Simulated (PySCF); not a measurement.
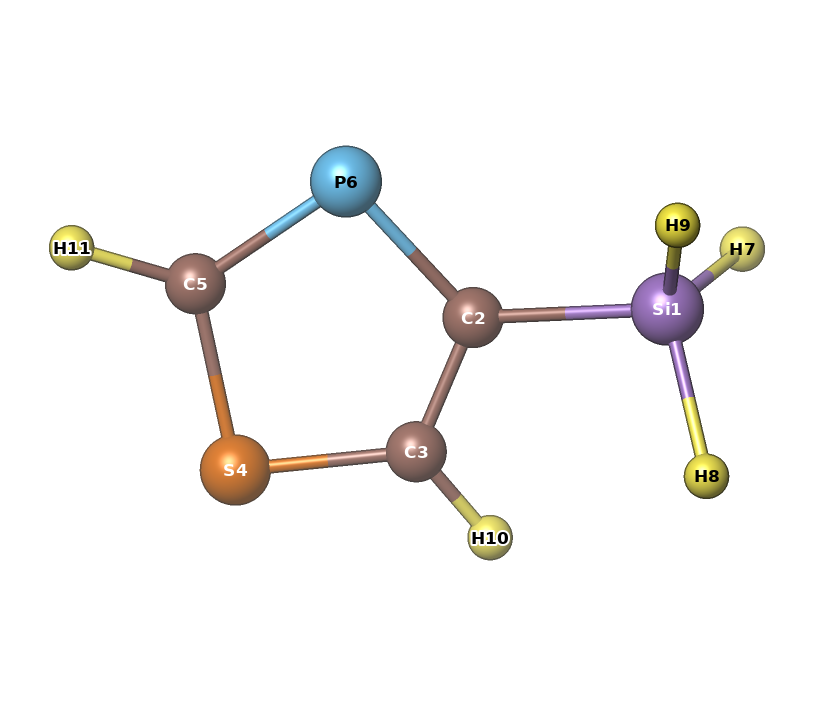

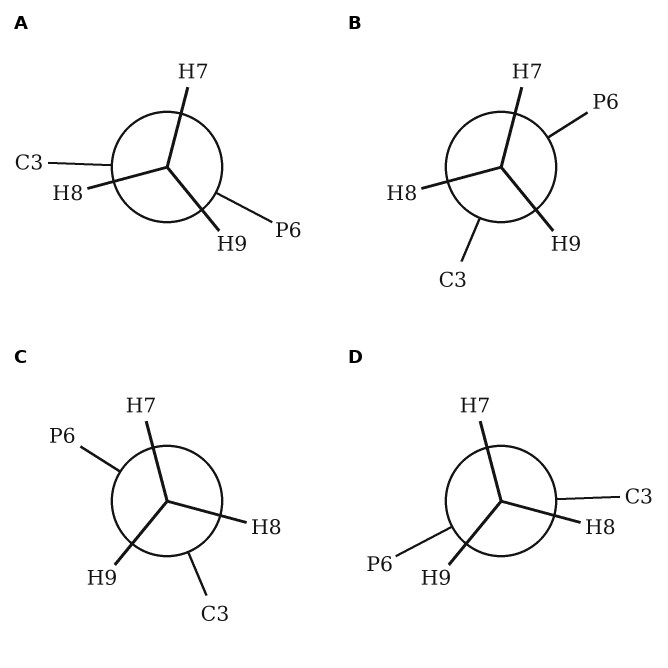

Atoms fade into the background with distance from the viewer. Bonds that would overlap in a projection are set slightly apart. Geometry: a distorted geometry made from a computed GFN2-xTB structure, not a minimum.

**Which Newman projection shows the view along Si1–C2, with Si1 in front?**

D. The torsion angle H7–Si1–C2–P6 is −103°, anticlinal.

Cost: the PBE0/pcSseg-1 NMR shielding run behind this (11 atoms in its input) took 41 s on one thread (processor not recorded).
